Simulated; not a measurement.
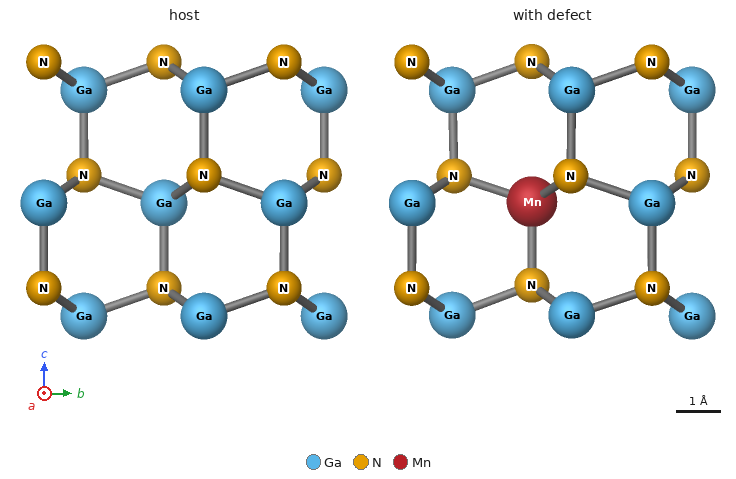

Left: perfect GaN. Right: the same region with one point defect, after relaxing the atoms in a supercell of 192 sites. A ball-and-stick model of the atoms within 4.6 Å of one point, in a slice 4.2 Å thick across the line of sight, seen along the a axis.

Theory: DFT, PBEsol, PAW, plane waves. (plane-wave cutoff 420 eV; k-point mesh 1 × 1 × 1; mesh shifted by (0.25, 0.25, 0.25); no spin polarisation) Fermi-Dirac smearing of 0.01 eV. The axes drawn are those of the host's conventional cell.

Which defect is it?

A gallium atom is replaced by manganese.

The charge state of the cell is 0.

How does the lattice respond?

In the host the Ga atom has 4 N at 1.95 Å; the Mn atom ends with 4 N at 1.88 to 1.91 Å. Of the host's atoms, a nitrogen atom moves furthest from its site, by 0.07 Å.

Limits of the set-up: an element that often carries a moment was run without spin polarisation.

Run time: the PBEsol relaxation behind this (192 atoms in its input) took 20 s of wall time on one NVIDIA GB300 GPU, with 8 threads of Arm Neoverse V2. The machine was shared, and the program was a development build.
